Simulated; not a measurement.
**C4H8 (methylcyclopropane): revPBE/def2-SVP**

Aim: the electronic atomisation energy of C4H8 (methylcyclopropane) at revPBE/def2-SVP, from 3 runs. 

The calculation is run with an electronic-structure code.

30 further runs of the same task are left out: 30 set aside as unsound or not needed.

## (1) Starting point

C4H8: 12 atoms, total charge 0, spin state singlet. SMILES: `CC1CC1`. The coordinates come from a PBE0-D4/def2-TZVP relaxation.

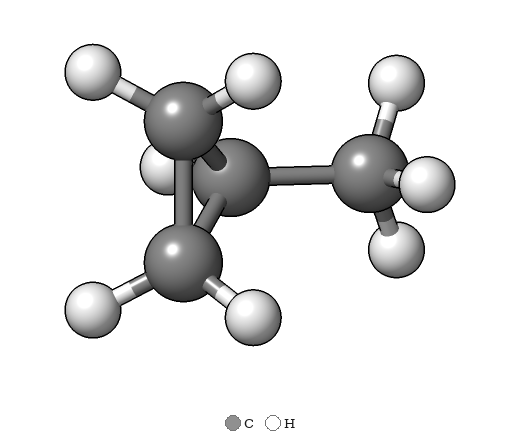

The structure, seen from a chosen angle (carbon grey, hydrogen white).

## (2) A single-point energy at revPBE/def2-SVP

Input file job.yaml:

```yaml
crystal:
  periodic: [false, false, false]
  atoms:
    - {symbol: C, position_ang: [-0.930100, 1.036200, -0.440400]}
    - {symbol: C, position_ang: [-0.402900, -0.134500, 0.337700]}
    - {symbol: C, position_ang: [1.045700, -0.195600, 0.710600]}
    - {symbol: C, position_ang: [0.495500, -1.131900, -0.325100]}
    - {symbol: H, position_ang: [-1.829400, 0.769600, -1.002800]}
    - {symbol: H, position_ang: [-1.181000, 1.872900, 0.217600]}
    - {symbol: H, position_ang: [-0.184100, 1.390700, -1.157200]}
    - {symbol: H, position_ang: [-1.092100, -0.541300, 1.071500]}
    - {symbol: H, position_ang: [1.317400, -0.603500, 1.676300]}
    - {symbol: H, position_ang: [1.683100, 0.612900, 0.371600]}
    - {symbol: H, position_ang: [0.763100, -0.952500, -1.360100]}
    - {symbol: H, position_ang: [0.391900, -2.178100, -0.065700]}
basis:
  gaussian:
    orbitals: def2-SVP
hamiltonian:
  xc: {name: revPBE}
accuracy: high
output: {orbitals: {seedname: orbitals}}
```

Command:

```console
$ dft run job.yaml --threads 1 --pin off --max-ram 3480MiB --events-out events.jsonl --progress --plain --runs-dir runs
```

The program printed:

```text
Warning: RAYON_NUM_THREADS=1 ignored (pool sized by the plan → 1); use --threads N
Functional definition: revPBE
  name "revPBE"
  parameter kappa = 1.245
  parameter beta = 0.06672455060314922
  exchange = pbe_x(kappa = kappa, mu = beta*pi^2/3)
  correlation = pbe_c(beta = beta)
2420 factors; integrals over basis functions are off by at most 3.1e-9 eV
mean field evaluation 1: about -4262.6156 eV, gradient 6.4e1 eV
mean field evaluation 2: about -4248.2578 eV, gradient 9.7e1 eV
mean field evaluation 4: about -4273.4649 eV, gradient 4.6e0 eV
mean field evaluation 8: about -4273.5117 eV, gradient 1.0e-1 eV
mean field evaluation 16: about -4273.5118 eV, gradient 2.1e-6 eV
mean field -4273.51176170 eV, -157.0486605522 hartree, gradient 7.0e-8 eV, S^2 0.000000; 0 other end points of the search recorded, 0 dependent functions left out
reference -4273.51176604 eV, -157.0486607117 hartree; 16, 16 occupied and 80, 80 virtual orbitals, 2420 factors
Total energy: -4273.51176604 eV, -157.0486607117 hartree
```

Wall time 7.5 s (1 thread of Arm Neoverse V1, shared host); peak memory 0.27 GiB.

## (3) The C atom, same level

Input file molecule.yaml:

```yaml
crystal:
  periodic: [false, false, false]
  atoms:
    - {symbol: C, position_ang: [0.000000, 0.000000, 0.000000]}
basis:
  gaussian:
    orbitals: def2-SVP
total_charge: 0
magnetization:
  spin_polarized: true
  initial_magnetization: 2
accuracy: high
hamiltonian:
  xc: {name: revPBE}
```

Run the same way, it converges to -37.80104 Eh (log not shown).

## (4) The H atom at the same level

Input file molecule.yaml:

```yaml
crystal:
  periodic: [false, false, false]
  atoms:
    - {symbol: H, position_ang: [0.000000, 0.000000, 0.000000]}
basis:
  gaussian: {orbitals: def2-SVP}
magnetization: {spin_polarized: true, initial_magnetization: 1}
hamiltonian: {xc: {name: revPBE}}
accuracy: high
```

Run the same way, it converges to -0.50319 Eh (log not shown).

## (5) Outcome

Level: revPBE/def2-SVP.

| quantity | value |
| --- | --- |
| molecule: total energy | -157.04866 Eh |
| molecule: HOMO energy | -6.51 eV |
| molecule: LUMO energy | 1.32 eV |
| molecule: HOMO–LUMO gap | 7.83 eV |
| C atom: total energy | -37.80104 Eh |
| C atom: ⟨S²⟩ | 2.002 |
| H atom: total energy | -0.50319 Eh |
| H atom: ⟨S²⟩ | 0.750 |
| electronic atomisation energy | 49.496 eV |

**Reading.** Taking the molecule apart into free atoms costs 49.50 eV (1141 kcal/mol), before zero-point energy and without spin-orbit coupling.
